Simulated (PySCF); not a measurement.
## Run report: SiNH₅, frequency calculation

SiNH₅, computed with RKS PBE0-D4/def2-TZVP, density fitting (PySCF 2.14.0).

The geometry comes from this level: PBE0-D4/def2-TZVP.

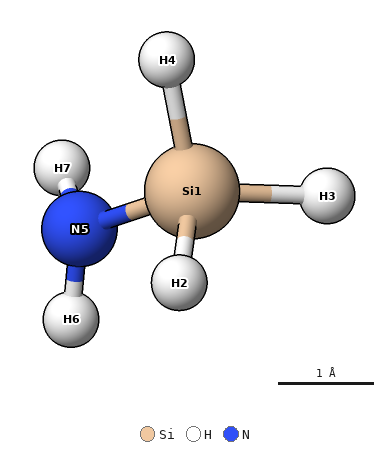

Fig. 1: The structure (ball-and-stick view, seen at a tilt; atoms are numbered from 1 in the order of the input). Bond lengths as drawn: H–N 1.01 Å, H–Si 1.49 Å and N–Si 1.72 Å.

The input
```python
import json, numpy as np
from pyscf import gto, scf, dft, mp, cc
EV, BOHR = 27.211386245988, 0.529177210903
mol = gto.M(atom="""
Si -0.265157 -0.110668 0.579089
H 1.033606 -0.644374 0.093549
H -1.341795 -0.762178 -0.226459
H -0.351603 1.351789 0.331706
N -0.339312 -0.363202 2.279090
H -0.130839 -1.273461 2.656900
H -1.061950 0.087400 2.817123
""", basis="def2-tzvp", charge=0, spin=0, max_memory=8670, verbose=0)
def mean_field(mol, dm=None):
    mf = dft.RKS(mol, xc="pbe0").density_fit()
    mf.conv_tol = 1e-9; mf.grids.level = 4
    mf.kernel(dm0=dm)
    if not mf.converged: mf = mf.newton().run(mf.mo_coeff, mf.mo_occ)
    assert mf.converged
    return mf
def d4(mol):
    from pyscf.dispersion.dftd4 import DFTD4Dispersion
    real = gto.M(atom=[(mol.atom_pure_symbol(i), mol.atom_coord(i)) for i in range(7)], unit='B', charge=mol.charge, spin=None, basis='def2-svp', verbose=0)
    r = DFTD4Dispersion(real, xc="pbe0", atm=True).get_dispersion(grad=True); return r["energy"], r["gradient"]
def energy_and_gradient(mol, dm=None):
    mf = mean_field(mol, dm); e, g = d4(mol)
    return mf, (mf.e_tot + e) * EV, (mf.nuc_grad_method().kernel()[:7] + g) * EV / BOHR
out = {}
from pyscf.hessian import thermo
mf = mean_field(mol); n = mol.natm; h = mf.Hessian().kernel(); x0 = mol.atom_coords()
for i in range(n):
    for a in range(3):
        g = []
        for s in (1, -1):
            x = x0.copy(); x[i, a] += s * 0.005; g.append(d4(mol.set_geom_(x, unit='B', inplace=False))[1])
        h[i, :, a, :] += (g[0] - g[1]) / 0.01
for i in range(n): h[i, i] -= h[i].sum(0)  # translational sum rule: the analytic Hessian lacks the grid's response
w = thermo.harmonic_analysis(mol, h, imaginary_freq=False)['freq_wavenumber']; r = w[w > 0] * 1.239842e-4; T = [298.15, 498.15, 698.15, 898.15]
print("Vibrations: " + " ".join(f"{a:.2f}" for a in w) + f" cm⁻¹, zero-point energy {r.sum() / 2:.6f} eV")
A = [r.sum() / 2 + 8.617333e-5 * t * np.log(1 - np.exp(-r / 8.617333e-5 / t)).sum() for t in T]
out.update(energy=(mf.e_tot + d4(mol)[0]) * EV, converged=True, hessian=(h.transpose(0, 2, 1, 3).reshape(3 * n, -1) * EV / BOHR**2).round(5).tolist(), temperatures=T, free_energy=A)
out['s2'] = mf.spin_square()[0]; out['nelec'] = mol.nelec
print(f"Total energy {out['energy']:.6f} eV, <S^2> {out['s2']:.4f}")
json.dump(out, open("out.json", "w"), default=float)
```

Machine: 4 threads of Arm Neoverse V2, 23 GiB of memory available, shared host.

Run as:
```bash
OMP_NUM_THREADS=4 python run.py
```

What the program printed
```
Vibrations: 175.29 391.58 625.05 701.44 851.70 916.51 923.68 977.52 983.83 1585.36 2174.56 2226.91 2231.03 3602.63 3694.41 cm⁻¹, zero-point energy 1.367638 eV
Total energy -9445.326080 eV, <S^2> 0.0000
```

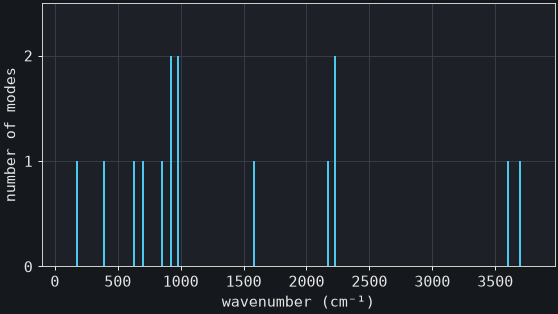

Fig. 2: Harmonic vibrational wavenumbers from the force constants; neighbouring modes closer than 16 cm⁻¹ are counted in one stick. 15 modes from 175 to 3694 cm⁻¹, none imaginary.

Summary

| quantity | value |
| --- | --- |
| outcome | converged |
| total energy | −9445.3261 eV |
| wall time | 45 s (CPU time 2.7 min) |
| peak memory | 1.3 GiB |
